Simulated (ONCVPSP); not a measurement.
```
Element                 : niobium (Nb)
Generator               : ONCVPSP 4.0.1
Type                    : optimised norm-conserving Vanderbilt (ONCV)
Functional              : PBEsol
Relativity              : scalar-relativistic
Frozen core             : [Kr]
Valence charge          : 5
Reference configuration : 4d4 5s1
Partial waves           : 5s: rc 3.15 bohr, ncon 4, nbas 7, qcut 2.4 1/bohr, 3 projectors, debl 2.8 Ha; p scattering state at 0.02 Ha: rc 3.40 bohr, ncon 3, nbas 8, qcut 2.6 1/bohr, 2 projectors, debl 1.3 Ha; 4d: rc 2.85 bohr, ncon 5, nbas 10, qcut 4.3 1/bohr, local
Local potential         : the d channel
Core correction         : polynomial model core, fcfact 0.2
```

In the p channel the program set the typed energies aside and used 0.050, 1.350 Ha.

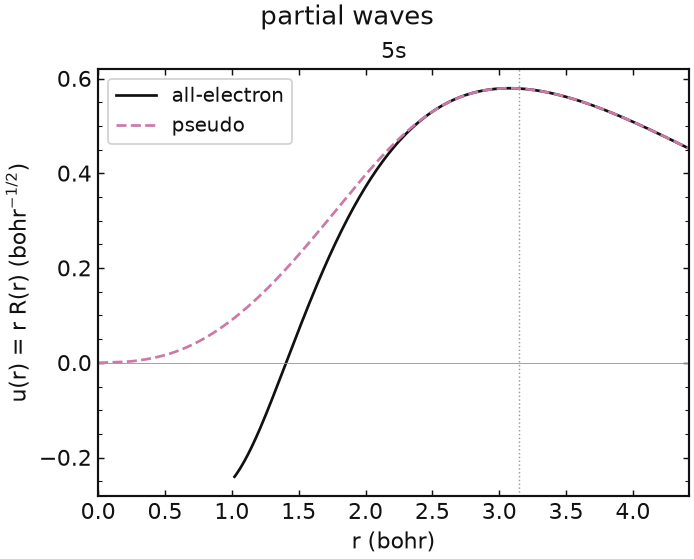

Pseudo-waves (dashed) against the all-electron radial functions (solid). Dotted lines mark the matching radii. The all-electron curves start outside the innermost oscillations, which aren't drawn.

Pseudo-waves: 5s has no node.

* Cutoffs needed: 9.2 Ha and 31 Ha (the cutoffs at which the residual kinetic energy of the hardest occupied pseudo-wave falls to 1 and 0.1 mHa per electron)
* Ghost test: no bound ghost flagged; GHOST(+) flagged for s at 102.3 eV, p at 43.8 eV
* Configuration tests: 2 of 4 tests not solved
* rms error of d²Exc/dni dnj: 7.78 mHa without and 2.54 mHa with the model core

The ONCVPSP run behind this took 4 s on one thread (processor not recorded).
